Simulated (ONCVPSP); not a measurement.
## Run report: Dy, pseudopotential generation

Dysprosium (Dy, Z = 66), core [Kr] 4d10, reference valence 4f9 5s2 5p6 (an ion of charge +3), valence charge 20. Level asked for: ONCV potential, LDA (Perdew-Zunger), fully relativistic, made with ONCVPSP 4.0.1.

### Input file
```
# ATOM AND REFERENCE CONFIGURATION
# atsym  z   nc   nv     iexc    psfile
  Dy 66.00    9    3        3      upf
#
#   n    l    f
    1    0    2.00
    2    0    2.00
    2    1    6.00
    3    0    2.00
    3    1    6.00
    3    2   10.00
    4    0    2.00
    4    1    6.00
    4    2   10.00
    4    3    9.00
    5    0    2.00
    5    1    6.00
#
# PSEUDOPOTENTIAL AND OPTIMIZATION
# lmax
    3
#
#   l,   rc,      ep,       ncon, nbas, qcut
    0    2.25    0.00    4    9    6.80
    1    1.75    0.00    4    9    8.70
    2    2.30    0.15    4    8    4.30
    3    1.00    0.00    4    9   17.10
#
# LOCAL POTENTIAL
# lloc, lpopt,  rc(5),   dvloc0
    4    5    0.65    2.00
#
# VANDERBILT-KLEINMAN-BYLANDER PROJECTORs
# l, nproj, debl
    0    1    3.80
    1    2    1.40
    2    2    2.30
    3    2    1.30
#
# MODEL CORE CHARGE
# icmod, fcfact, rcfact
    3    2.00    1.35
#
# LOG DERIVATIVE ANALYSIS
# epsh1, epsh2, depsh
   -4.00    5.00    0.02
#
# OUTPUT GRID
# rlmax, drl
    6.00    0.01
#
# TEST CONFIGURATIONS
# ncnf
    4
# nvcnf
#   n    l    f
    4
    4    3   10.00
    5    0    2.00
    5    1    6.00
    6    0    2.00
#
    4
    4    3   10.00
    5    0    2.00
    5    1    6.00
    6    0    1.00
#
    3
    4    3   10.00
    5    0    2.00
    5    1    6.00
#
    4
    4    3   10.00
    5    0    2.00
    5    1    5.00
    6    0    2.00
#
```

Command:
```bash
oncvpspr.x < Dy.dat > Dy.out
```

### Output (extracts)
```
ONCVPSP  (Optimized Norm-Conservinng Vanderbilt PSeudopotential)
relativistic version 4.0.1

#   n    l    f        energy (Ha)
    1    0    2.00    -1.9692375D+03
    2    0    2.00    -3.2879616D+02
    2    1    6.00    -2.8348548D+02    -3.1285857D+02
    3    0    2.00    -7.4123597D+01
    3    1    6.00    -6.1063220D+01    -6.7160090D+01
    3    2   10.00    -4.7724862D+01    -4.9057225D+01
    4    0    2.00    -1.5611540D+01
    4    1    6.00    -1.1490852D+01    -1.2864741D+01
    4    2   10.00    -6.7091538D+00    -6.9587388D+00
    4    3    9.00    -1.2701526D+00    -1.3050771D+00
    5    0    2.00    -2.8830899D+00
    5    1    6.00    -1.9224063D+00    -2.1145391D+00

Reference configufation results
  iterations    26
  all-electron total energy (Ha)   -1.21586890D+04

Begin loop to  construct optimized pseudo wave functions
and semi-local pseudopoentials for all angular momenta

Calculating optimized projector #   1

 for l=   0

    Fraction of norm inside rc  0.976036
    Optimizing pswf for qcut=   6.80 a_B^-1,  ecut=  23.09 Ha
    Residual kinetic energy error=  9.71D-09 Ha

    Energy error per electron        Cutoff
         Ha          eV             Ha
         0.01000     0.27211        9.20
         0.00100     0.02721       12.90
         0.00010     0.00272       15.72
         0.00001     0.00027       18.09

WARNING wellstate: negative energy specified for n= 6 l=  1
WARNING scattering state with energy  0.25000000
WARNING will be used for the first projector

   Wellstate for l =  1  n =  7 kap= -2
     eigenvalue =   0.2500
     asymptotic potential =   0.7500
     half-point radius =  3.9564

Calculating optimized projector #   1

 for l=   1

    Fraction of norm inside rc  0.717588
    Optimizing pswf for qcut=   8.69 a_B^-1,  ecut=  37.74 Ha
    Residual kinetic energy error=  4.14D-08 Ha

    Energy error per electron        Cutoff
         Ha          eV             Ha
         0.01000     0.27211       16.60
         0.00100     0.02721       22.65
         0.00010     0.00272       27.39
         0.00001     0.00027       31.10

Calculating optimized projector #   2

 for l=   1

    Fraction of norm inside rc  0.043899
    Optimizing pswf for qcut=   8.69 a_B^-1,  ecut=  37.74 Ha
    Residual kinetic energy error=  3.00D-08 Ha

    Energy error per electron        Cutoff
         Ha          eV             Ha
         0.01000     0.27211       12.17
         0.00100     0.02721       20.22
         0.00010     0.00272       25.79
         0.00001     0.00027       30.13

   Wellstate for l =  1  n =  7 kap=  1
     eigenvalue =  -0.7145

Calculating optimized projector #   1

 for l=   1

    Fraction of norm inside rc  0.779234
    Optimizing pswf for qcut=   8.69 a_B^-1,  ecut=  37.74 Ha
    Residual kinetic energy error=  6.45D-08 Ha

    Energy error per electron        Cutoff
         Ha          eV             Ha
         0.01000     0.27211       16.72
         0.00100     0.02721       23.04
         0.00010     0.00272       27.87
         0.00001     0.00027       31.57

Calculating optimized projector #   2

 for l=   1

    Fraction of norm inside rc  0.044288
    Optimizing pswf for qcut=   8.69 a_B^-1,  ecut=  37.74 Ha
    Residual kinetic energy error=  7.67D-08 Ha

    Energy error per electron        Cutoff
         Ha          eV             Ha
         0.01000     0.27211       11.07
         0.00100     0.02721       20.79
         0.00010     0.00272       26.53
         0.00001     0.00027       30.97

WARNING wellstate: moderately localized bound state found for n= 5 l=  2
WARNING scattering state with energy  0.05000000
WARNING will be used for the first projector

   Wellstate for l =  2  n =  7 kap= -3
     eigenvalue =   0.0500
     asymptotic potential =   0.5500
     half-point radius =  7.1742

   Wellstate for l =  2  n =  8 kap= -3
     eigenvalue =   2.3500
     asymptotic potential =   2.8500
     half-point radius =  4.0814

Calculating optimized projector #   1

 for l=   2

    Fraction of norm inside rc  0.073145
    Optimizing pswf for qcut=   4.30 a_B^-1,  ecut=   9.23 Ha
    Residual kinetic energy error=  3.08D-04 Ha
 ERROR pspot:  first pseudo wave function has node,          program will stop
 ERROR pspot: try changing psp parameters for this l
```

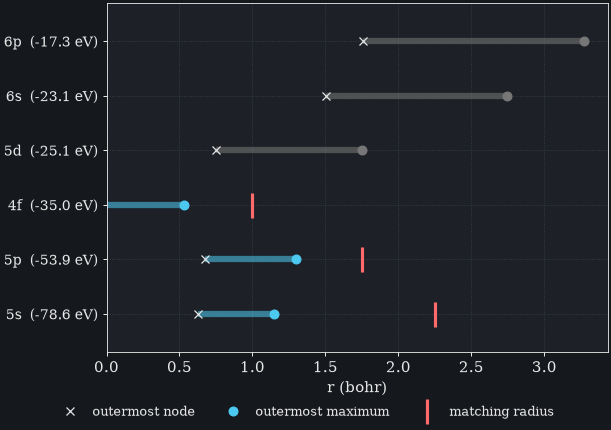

Fig. 1: Outer shells of the all-electron reference atom: each bar runs from the outermost node (or the nucleus) to the outermost maximum of u(r); the tick is the radius chosen for the pseudo-wave. Shells without a tick have no pseudo-wave of their own. Levels, nodes and maxima are from ld1.x, scalar-relativistic.

- Radii against the shells: 5s: 2.25 bohr, outside the maximum; 5p: 1.75 bohr, outside the maximum; 4f: 1.00 bohr, outside the maximum.

### What the run reported

- outcome: ended with an error
- hardware: 1 CPU thread, shared host
- wall time: 1.4 s

### What went wrong

The generator stopped with the message “ERROR pspot: first pseudo wave function has node, program will stop”. In words: the optimised pseudo-wave of the first projector has a node, so the radial equation cannot be inverted for a potential. It was at work on the d channel when it stopped.
